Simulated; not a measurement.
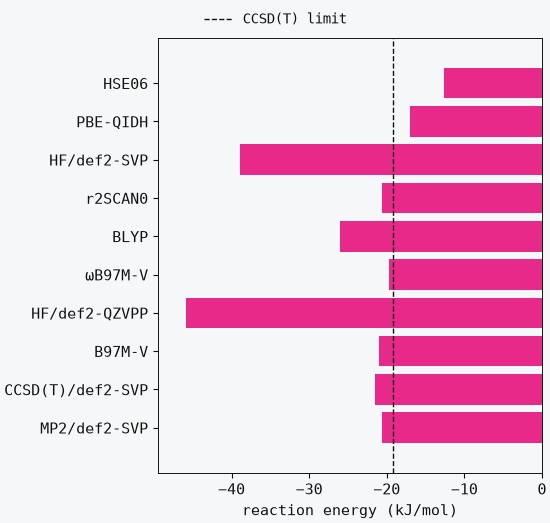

Electronic reaction energy of CH₃AlCl₂S (C[S][Al]([Cl])[Cl]) + BH₃O (BO) → AlBH₂OCl₂ (B[O][Al]([Cl])[Cl]) + CH₄S (CS) (SMILES in brackets) at several levels (functionals in def2-TZVPP unless a basis is named), isolated molecules at PBE0-D4 triple-zeta geometries, minima by their frequencies, no zero-point or thermal terms. The line is frozen-core CCSD(T) at the basis limit (MP2 extrapolated from triple and quadruple zeta, plus CCSD(T) less MP2 in a smaller set). PBE-QIDH holds a correlation term that converges slowly with the basis, so part of the distance to the limit is basis error. No dispersion term is added to HSE06, PBE-QIDH, r2SCAN0 and BLYP. The distance of HF/def2-SVP, CCSD(T)/def2-SVP and MP2/def2-SVP to the limit includes basis error.

Which level comes closest to the line (CCSD(T) limit), and which misses most?

Closest ωB97M-V (−19.7 kJ/mol), against −19.2 kJ/mol; farthest HF/def2-QZVPP (−45.8 kJ/mol).

What do zero-point energy and temperature add?

Zero-point change −8.5 kJ/mol; at 298.15 K and 1 bar the CCSD(T) limit plus thermal terms gives an enthalpy of reaction of −27.6 and a free energy of −25.6 kJ/mol (harmonic PBE0-D4 modes, ideal gas).

Known limits of this run: one conformer of each flexible molecule.
